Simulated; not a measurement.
CHClF₂Si (SMILES F/C=[Si](\F)Cl)

Input

```
crystal:
  periodic: [false, false, false]
  atoms:
    - {symbol: C, position_ang: [0.437226, 0.250111, 1.000818]}
    - {symbol: Cl, position_ang: [-2.476403, 1.158104, -0.172784]}
    - {symbol: F, position_ang: [1.574000, -0.453676, 1.065317]}
    - {symbol: F, position_ang: [-0.807476, -1.019851, -1.366504]}
    - {symbol: Si, position_ang: [-0.790670, 0.040737, -0.160779]}
    - {symbol: H, position_ang: [0.319083, 1.017014, 1.774332]}
basis:
  gaussian:
    orbitals: def2-TZVPD
output:
  forces: true
  orbitals: {seedname: orbitals}
hamiltonian:
  xc: {name: PBE0}
```

Launched as:

```sh
dft run input.yaml --threads 1 --pin off --max-ram 2610MiB --events-out events.jsonl --progress --plain --runs-dir runs
```

Geometry: PBE0-D3(BJ)/def2-SVP.

The calculation used isolated molecule in a Gaussian basis; Kohn-Sham density functional theory, functional PBE0.

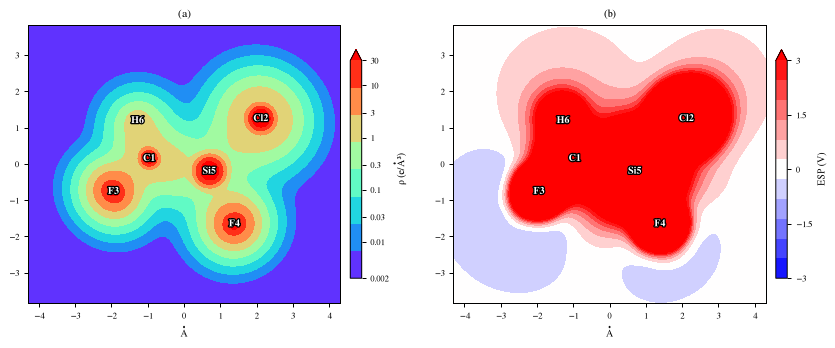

Figure 1. (a) total electron density; (b) electrostatic potential on the molecular plane.

Describe what can be read from this map.

Answer.
- The section cuts through C, Cl, F, Si and H sites.
- C–F (1.34 Å): the density is about 2.3 e/Å³ at the midpoint.
- Si–F (1.61 Å): ρ is about 1.2 e/Å³ halfway.
- C–Si (1.70 Å): the density is about 1.2 e/Å³ at the midpoint.
- Si–Cl (2.02 Å): ρ is about 0.96 e/Å³ halfway.
- C–H (1.10 Å): ρ at the midpoint is about 2 e/Å³.
- In this plane, outside the dense part of the molecule, the potential is most negative (−0.7 V) near F3.

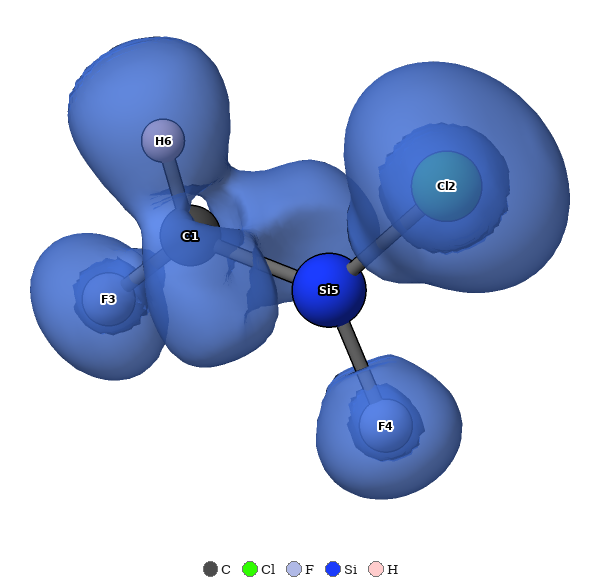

Figure 2. Isosurface of the ELF at 0.75 (blue), seen at a tilt. Only the valence region is drawn (cores and ρ < 0.01 e/Å³ removed).

What do the ELF domains correspond to?

Answer. The ELF exceeds this value in one region on Cl in which the atom's valence shell and bonds are merged, one region on F in which the atom's valence shell and bonds are merged, one region wrapped around F (its lone pairs, merged into a ring or cap) and one joined region spread over several atoms (C, H, Si), in which their bonds and any lone pairs are merged.


C–F (1.34 Å): the ELF peaks at about 0.85 between the atoms, as expected for a polar covalent bond. Si–F (1.61 Å): the ELF peaks at about 0.85 in the valence shell of F, 0.6 Å from its nucleus, and is about 0.50 at the midpoint.

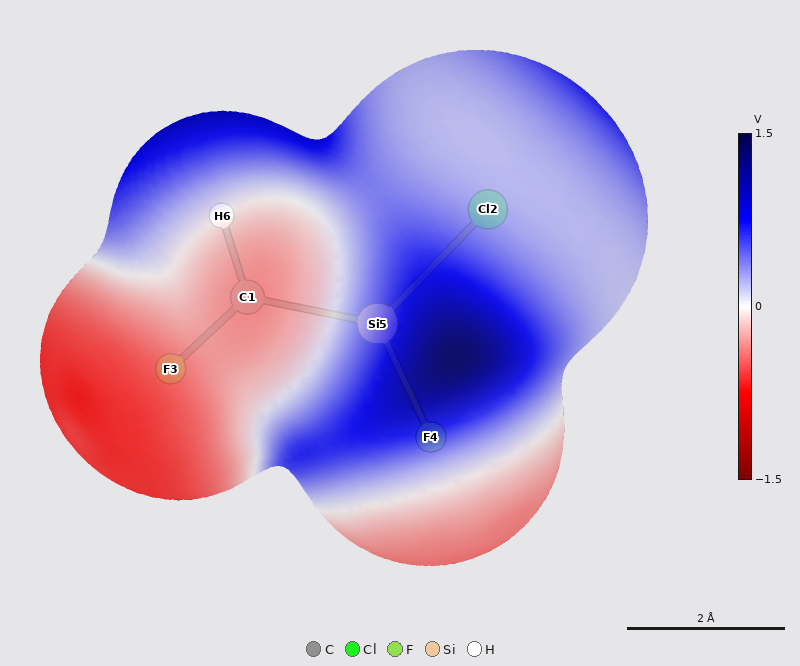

Figure 3. The molecular electrostatic potential painted on the density surface at 0.001 e/bohr³, seen at a tilt; the colour scale runs from red (negative) to blue (positive).

Describe the electrostatic potential map.

Answer. The most negative region (about −0.7 V, or −16 kcal/mol for a unit charge) lies over F3, the most positive (about +1.4 V, or +32 kcal/mol for a unit charge) over Si5. Cl2 shows a σ-hole: about +0.7 V, or +16 kcal/mol for a unit charge at the tip opposite its bond, against about +0.2 V on its flanks.

What dipole moment does the calculation give?

Answer. Its dipole moment is 1.60 D.

Cost: the run behind this (6 atoms in its input) took 10 s (wall time) on one thread of Arm Neoverse V2. The host was shared, so the time is rough. The program was a development build.
